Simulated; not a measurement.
**Geometry relaxation, with input and output: C3H10AlO (part 1 of 2)**

System: C3H10AlO, multiplicity 2.
Method: wB97X-V/def2-SVP, UKS.

Figures and captions count atoms from 1; the log counts them from 0 in places.

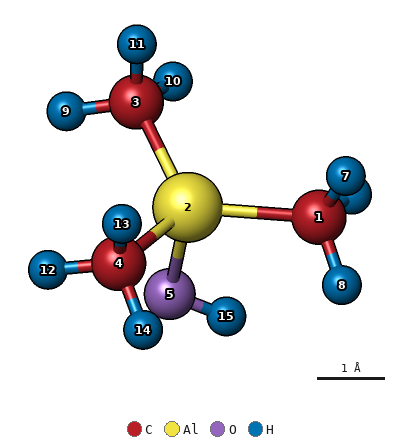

*The starting structure (ball-and-stick view, seen at a tilt; atoms are numbered from 1 in the order of the input). Sticks mark near contacts.*

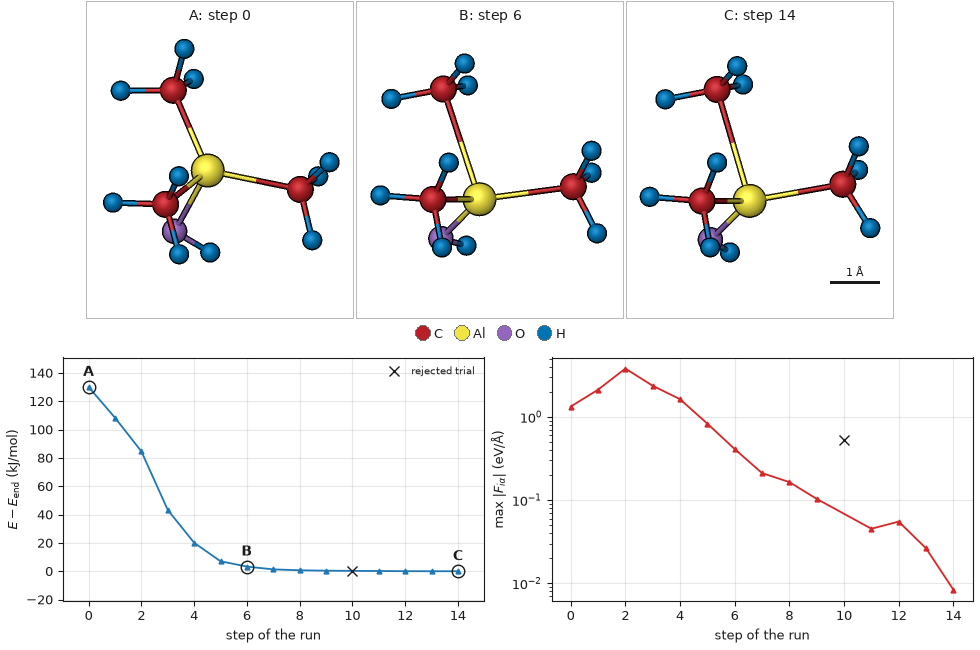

*Frames of the relaxation (ball-and-stick view, seen at a tilt) above the curves, on which the letters mark them (the first geometry is step 0 here and step 1 in the log).*

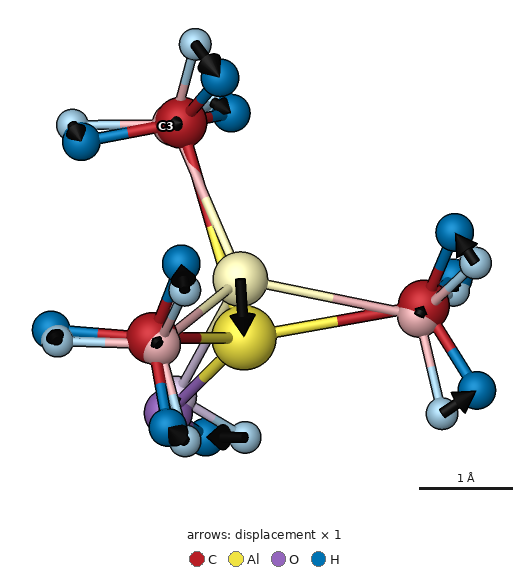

*Start (faint) and end (solid) with the displacements as black arrows, at true length (ball-and-stick view, seen at a tilt). The two geometries are laid on each other by the best rigid fit.*

Over 14 geometry steps the energy falls by 130.1 kJ/mol. Largest force component: 1.3 eV/Å at the start, 0.0084 eV/Å at the end. The line search rejected the trial step at point 10 (counted from 0) and went back. The largest move after the best rigid fit is that of Al2, 0.65 Å. Largest moves by element: Al 0.65 Å, H 0.57 Å, O 0.20 Å, C 0.13 Å. Distances before and after: Al2–C3 1.979 → 2.471 Å, Al2–O5 2.056 → 1.727 Å, C1–H8 1.097 → 1.106 Å, C1–Al2 1.979 → 1.970 Å. Among the angles that change: C3–Al2–C4 118.0° → 93.2°, C1–Al2–O5 96.3° → 119.5°, C1–Al2–C3 117.8° → 95.1°. (Atoms are counted from 1 in the order of the input.)

These pictures come from the run below.

### Input
```yaml
crystal:
  periodic: [false, false, false]
  atoms:
    - {symbol: C, position_ang: [-0.637980, 0.723110, -1.712710]}
    - {symbol: Al, position_ang: [0.085580, -0.140530, -0.085580]}
    - {symbol: C, position_ang: [1.698930, 0.654370, 0.740480]}
    - {symbol: C, position_ang: [-0.210750, -2.071140, 0.142530]}
    - {symbol: O, position_ang: [-1.268240, 0.678630, 1.227590]}
    - {symbol: H, position_ang: [-0.585750, 1.818080, -1.686750]}
    - {symbol: H, position_ang: [-0.069050, 0.414640, -2.597260]}
    - {symbol: H, position_ang: [-1.679210, 0.445600, -1.917720]}
    - {symbol: H, position_ang: [1.843550, 0.343900, 1.782560]}
    - {symbol: H, position_ang: [1.707300, 1.750610, 0.717030]}
    - {symbol: H, position_ang: [2.601530, 0.334090, 0.207600]}
    - {symbol: H, position_ang: [-0.016600, -2.405220, 1.167190]}
    - {symbol: H, position_ang: [0.454110, -2.651670, -0.507280]}
    - {symbol: H, position_ang: [-1.233710, -2.369370, -0.110180]}
    - {symbol: H, position_ang: [-1.880870, 1.252980, 0.754900]}
basis:
  gaussian: {orbitals: def2-SVP}
magnetization: {spin_polarized: true, initial_magnetization: 1}
relax: {}
hamiltonian: {xc: {name: wB97X-V}}
```

Run as:
```bash
dft run input.yaml --threads 8 --pin off --max-ram 17400MiB --events-out events.jsonl --progress --plain --runs-dir runs
```

### Log
```
The last accepted step is kept in runs//last_step.txt (removed where the run ends without a failure and the disk answers)
Functional definition: wB97X-V
  name "wB97X-V"
  parameter omega = 0.3/bohr
  parameter cx = 0.167
  parameter cx1 = 0.603
  parameter cx2 = 1.194
  parameter css0 = 0.556
  parameter css1 = -0.257
  parameter cos0 = 1.219
  parameter cos1 = -1.850
  parameter b = 6.0
  parameter c = 0.01
  exchange = spin_sum(e_x_unif_sr(omega)*poly(b97_u_x, 1 - cx, cx1, cx2)) + cx*exact_x_sr(omega) + exact_x_lr(omega)
  correlation = spin_sum(e_c_pw_same_spin*poly(b97_u_same, css0, css1))
      + integral(e_c_pw_opposite_spin*poly(b97_u_opposite, cos0, cos1)) + vv10(b, c)
1339 factors; integrals over basis functions are off by at most 4.1e-4 eV
444 factors; integrals over basis functions are off by at most 3.7e-7 eV
mean field evaluation 1: about -11899.7278 eV, gradient 4.2e1 eV
mean field evaluation 2: about -11897.1240 eV, gradient 5.3e1 eV
mean field evaluation 4: about -11907.8746 eV, gradient 3.8e0 eV
mean field evaluation 8: about -11908.1054 eV, gradient 2.5e-1 eV
mean field evaluation 16: about -11908.1252 eV, gradient 2.5e-2 eV
mean field evaluation 32: about -11908.1253 eV, gradient 2.0e-5 eV
mean field -11908.12534440 eV, -437.6155347893 hartree, gradient 2.0e-5 eV, S^2 0.757673; 6 other end points of the search recorded, 0 dependent functions left out
the calculation of the forces begins
reference -11908.12534239 eV, -437.6155347156 hartree; 25, 24 occupied and 99, 100 virtual orbitals, 1339 factors
relax step   1: F+E_penalty+E_count = -11908.12534440 eV  Δ(F+E_penalty+E_count) = +0.000e0 eV  max|allowed force component| = 1.335e0 eV/Å  Δτ_max = 0.0000 Å  (116 SCF iters, accepted)
these checks for a lower state are left out or cut short: starts, cluster_reference, orbital_swaps, neighbouring_geometries, increment
1339 factors; integrals over basis functions are off by at most 4.3e-4 eV
444 factors; integrals over basis functions are off by at most 3.7e-7 eV
mean field -11908.35059907 eV, -437.6238127458 hartree, gradient 2.5e-5 eV, S^2 0.760266; 0 other end points of the search recorded, 0 dependent functions left out
[... from here on the field's lines of each further geometry are left out, up to the last ...]
relax step   2: F+E_penalty+E_count = -11908.35059907 eV  Δ(F+E_penalty+E_count) = -2.253e-1 eV  max|allowed force component| = 2.126e0 eV/Å  Δτ_max = 0.1946 Å  (56 SCF iters, accepted)
relax step   3: F+E_penalty+E_count = -11908.59645740 eV  Δ(F+E_penalty+E_count) = -2.459e-1 eV  max|allowed force component| = 3.821e0 eV/Å  Δτ_max = 0.1947 Å  (49 SCF iters, accepted)
relax step   4: F+E_penalty+E_count = -11909.02494793 eV  Δ(F+E_penalty+E_count) = -4.285e-1 eV  max|allowed force component| = 2.374e0 eV/Å  Δτ_max = 0.1949 Å  (42 SCF iters, accepted)
relax step   5: F+E_penalty+E_count = -11909.26519458 eV  Δ(F+E_penalty+E_count) = -2.402e-1 eV  max|allowed force component| = 1.635e0 eV/Å  Δτ_max = 0.1940 Å  (38 SCF iters, accepted)
relax step   6: F+E_penalty+E_count = -11909.40029296 eV  Δ(F+E_penalty+E_count) = -1.351e-1 eV  max|allowed force component| = 8.319e-1 eV/Å  Δτ_max = 0.1934 Å  (37 SCF iters, accepted)
relax step   7: F+E_penalty+E_count = -11909.43943077 eV  Δ(F+E_penalty+E_count) = -3.914e-2 eV  max|allowed force component| = 4.116e-1 eV/Å  Δτ_max = 0.0517 Å  (31 SCF iters, accepted)
relax step   8: F+E_penalty+E_count = -11909.45981868 eV  Δ(F+E_penalty+E_count) = -2.039e-2 eV  max|allowed force component| = 2.119e-1 eV/Å  Δτ_max = 0.0724 Å  (35 SCF iters, accepted)
relax step   9: F+E_penalty+E_count = -11909.46629459 eV  Δ(F+E_penalty+E_count) = -6.476e-3 eV  max|allowed force component| = 1.650e-1 eV/Å  Δτ_max = 0.0544 Å  (31 SCF iters, accepted)
relax step  10: F+E_penalty+E_count = -11909.46950643 eV  Δ(F+E_penalty+E_count) = -3.212e-3 eV  max|allowed force component| = 1.037e-1 eV/Å  Δτ_max = 0.0245 Å  (32 SCF iters, accepted)
relax step  11: F+E_penalty+E_count = -11909.46821714 eV  Δ(F+E_penalty+E_count) = +1.289e-3 eV  max|allowed force component| = 5.318e-1 eV/Å  Δτ_max = 0.0352 Å  (32 SCF iters, rejected (line search))
relax step  12: F+E_penalty+E_count = -11909.47177335 eV  Δ(F+E_penalty+E_count) = -2.267e-3 eV  max|allowed force component| = 4.538e-2 eV/Å  Δτ_max = 0.0171 Å  (32 SCF iters, accepted)
relax step  13: F+E_penalty+E_count = -11909.47297478 eV  Δ(F+E_penalty+E_count) = -1.201e-3 eV  max|allowed force component| = 5.524e-2 eV/Å  Δτ_max = 0.0496 Å  (31 SCF iters, accepted)
relax step  14: F+E_penalty+E_count = -11909.47332395 eV  Δ(F+E_penalty+E_count) = -3.492e-4 eV  max|allowed force component| = 2.641e-2 eV/Å  Δτ_max = 0.0169 Å  (29 SCF iters, accepted)
the calculation of the forces begins
reference -11909.47341696 eV, -437.6650755424 hartree; 25, 24 occupied and 99, 100 virtual orbitals, 1339 factors
relax step  15: F+E_penalty+E_count = -11909.47341897 eV  Δ(F+E_penalty+E_count) = -9.502e-5 eV  max|allowed force component| = 8.404e-3 eV/Å  Δτ_max = 0.0081 Å  (29 SCF iters, accepted)
1339 factors; integrals over basis functions are off by at most 5.1e-4 eV
444 factors; integrals over basis functions are off by at most 4.0e-7 eV
mean field -11909.47341897 eV, -437.6650756160 hartree, gradient 1.6e-5 eV, S^2 0.753669; 1 other end points of the search recorded, 0 dependent functions left out
the calculation of the forces begins
reference -11909.47341696 eV, -437.6650755424 hartree; 25, 24 occupied and 99, 100 virtual orbitals, 1339 factors
Total energy: -11909.47341696 eV, -437.6650755424 hartree
Atom 0 at    -0.554775     0.784712    -1.756415 Å, force     0.003991     0.001320    -0.003504 eV/Å
Atom 1 at    -0.557401    -0.117756    -0.004809 Å, force    -0.003076     0.008404     0.007131 eV/Å
Atom 2 at     1.730001     0.587610     0.608200 Å, force     0.004596    -0.006892    -0.007903 eV/Å
Atom 3 at    -0.152067    -2.022245     0.238905 Å, force    -0.003984    -0.004636    -0.003132 eV/Å
Atom 4 at    -1.404643     0.596945     1.319147 Å, force     0.002476    -0.003413    -0.000044 eV/Å
Atom 5 at    -0.465003     1.883216    -1.681621 Å, force     0.000384    -0.003033     0.001508 eV/Å
Atom 6 at     0.263132     0.427370    -2.407218 Å, force    -0.000696     0.001046    -0.002427 eV/Å
Atom 7 at    -1.499531     0.579203    -2.294344 Å, force    -0.000750    -0.002487    -0.000857 eV/Å
Atom 8 at     1.700545     0.180296     1.623876 Å, force    -0.000366     0.001869    -0.000516 eV/Å
Atom 9 at     1.603043     1.666707     0.474116 Å, force    -0.000332    -0.000954     0.000373 eV/Å
Atom 10 at     2.264631     0.026555    -0.165521 Å, force    -0.005310     0.005682     0.007996 eV/Å
Atom 11 at     0.087336    -2.256653     1.290545 Å, force     0.000985    -0.000399     0.000506 eV/Å
Atom 12 at     0.680229    -2.380805    -0.391672 Å, force     0.001225    -0.000773    -0.000734 eV/Å
Atom 13 at    -1.040063    -2.625770    -0.027988 Å, force     0.002434     0.001859     0.000595 eV/Å
Atom 14 at    -1.846595     1.448693     1.297197 Å, force    -0.001576     0.002407     0.001008 eV/Å
Dipole moment:     0.319221     0.302275    -0.085406 e Å
```

### Trajectory as extended XYZ (Å, eV, eV/Å), 15 frames, from step=1 to step=15
```
15
Properties=species:S:1:pos:R:3:forces:R:3 step=1 energy=-11908.12534
C    -0.6380    0.7231   -1.7127    0.2969  -0.2339   0.1297
Al    0.0856   -0.1405   -0.0856   -1.3349   0.8446   0.2297
C     1.6989    0.6544    0.7405    0.4226   0.2557   0.5076
C    -0.2107   -2.0711    0.1425   -0.0027  -0.2794   0.2836
O    -1.2682    0.6786    1.2276    1.2960  -1.0609  -0.1654
H    -0.5857    1.8181   -1.6867    0.0178   0.3179   0.0310
H    -0.0691    0.4146   -2.5973    0.1522  -0.0572  -0.3463
H    -1.6792    0.4456   -1.9177   -0.3012  -0.0941  -0.0303
H     1.8436    0.3439    1.7826   -0.1353  -0.0935   0.2224
H     1.7073    1.7506    0.7170   -0.1854   0.2129  -0.0457
H     2.6015    0.3341    0.2076    0.1133  -0.2700  -0.3940
H    -0.0166   -2.4052    1.1672    0.0576  -0.0403   0.2949
H     0.4541   -2.6517   -0.5073    0.2693  -0.0196  -0.2564
H    -1.2337   -2.3694   -0.1102   -0.2966   0.0562  -0.0971
H    -1.8809    1.2530    0.7549   -0.3696   0.4616  -0.3636
15
Properties=species:S:1:pos:R:3:forces:R:3 step=2 energy=-11908.35060
C    -0.6289    0.7186   -1.7731    0.2921  -0.0592  -0.0008
Al    0.0351   -0.1208   -0.1047   -2.1264   0.4422   0.6952
C     1.6571    0.6578    0.7625    0.9325   0.4106   0.6379
C    -0.2098   -2.0681    0.1653    0.3560  -0.3106   0.0133
O    -1.2137    0.5829    1.2756    0.7001   0.2238  -1.4738
H    -0.5897    1.8208   -1.7330   -0.0199   0.0828  -0.0127
H    -0.0484    0.4237   -2.6645    0.0407  -0.0059  -0.0623
H    -1.6737    0.4321   -1.9846   -0.0602  -0.0312   0.0434
H     1.7918    0.3250    1.8042   -0.1752  -0.0508  -0.0551
H     1.6549    1.7587    0.7363   -0.1843  -0.0128  -0.0599
H     2.5272    0.3051    0.1773   -0.1926  -0.1519  -0.1835
H    -0.0066   -2.3976    1.1965   -0.0029   0.0521   0.0402
H     0.4867   -2.6069   -0.5017    0.0229  -0.0392  -0.0252
H    -1.2326   -2.3754   -0.1040   -0.0705   0.1093  -0.0312
H    -1.7405    1.3223    0.8704    0.4878  -0.6590   0.4745
15
Properties=species:S:1:pos:R:3:forces:R:3 step=3 energy=-11908.59646
C    -0.6279    0.7265   -1.8034    0.3767   0.0969  -0.1147
Al   -0.1161   -0.0679   -0.0532   -0.3655  -1.6581  -2.1786
C     1.6053    0.6670    0.7983    2.2743   0.2698   0.4416
C    -0.2022   -2.0611    0.1917    0.9077  -0.2183  -0.3455
O    -1.0623    0.4770    1.2144   -2.7992   3.8208   0.8157
H    -0.5951    1.8357   -1.7710   -0.0630  -0.1075  -0.0711
H    -0.0200    0.4203   -2.6821   -0.0831   0.0391   0.2097
H    -1.6738    0.4350   -2.0348    0.1121   0.0345   0.0849
H     1.7469    0.3105    1.8341   -0.3308  -0.0498  -0.2463
H     1.6062    1.7706    0.7540   -0.3946  -0.1844  -0.0996
H     2.4051    0.2512    0.1265   -0.6713   0.0587   0.1933
H     0.0107   -2.3931    1.2252   -0.0609   0.0975  -0.1461
H     0.5233   -2.5495   -0.4998   -0.2484  -0.0201   0.2405
H    -1.2239   -2.3791   -0.0930    0.0900   0.1750   0.0359
H    -1.5674    1.3350    0.9155    1.2562  -2.3541   1.1803
```

Time and hardware: the run behind this (15 atoms in its input) needed 70 s of wall time on 8 threads of Arm Neoverse V2. The host was shared, and the program was a development build.
